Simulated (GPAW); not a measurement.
# Eigenchannels: Zn chain with a Cu atom on top of one atom

The transmission of a Zn chain with a Cu atom on top of one atom is taken apart here into eigenchannels, independent ways through the junction (PBE in GPAW, DZP basis). They are numbered by size at each energy, so that one number can stand for different waves at different energies. The atoms stand where they were built, without relaxation. Both spins are treated alike.

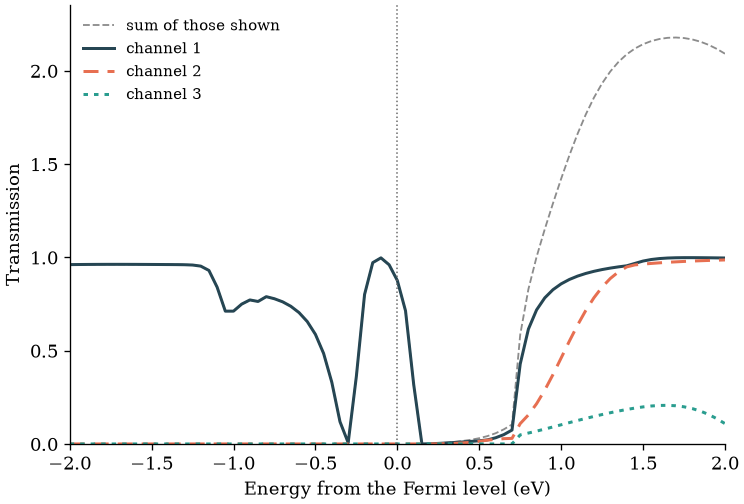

At the Fermi level channel 1, channel 2 and channel 3 pass 0.88, 0.00 and 0.00 of an electron wave for each spin; at low temperature practically all the current takes one of them. In this window channel 2 passes more than a tenth only from 0.75 eV on. The leads are straight, evenly spaced chains, which a free chain of such atoms needn't be.

Values given without a source come from calculations.

Measured cost: 50 s on 1 thread of Arm Neoverse V2, shared host (GPAW, transmission, PBE, LCAO, Zn13Cu, 14 atoms, k-mesh 1×1×3, basis dzp, transverse mesh 1×1).
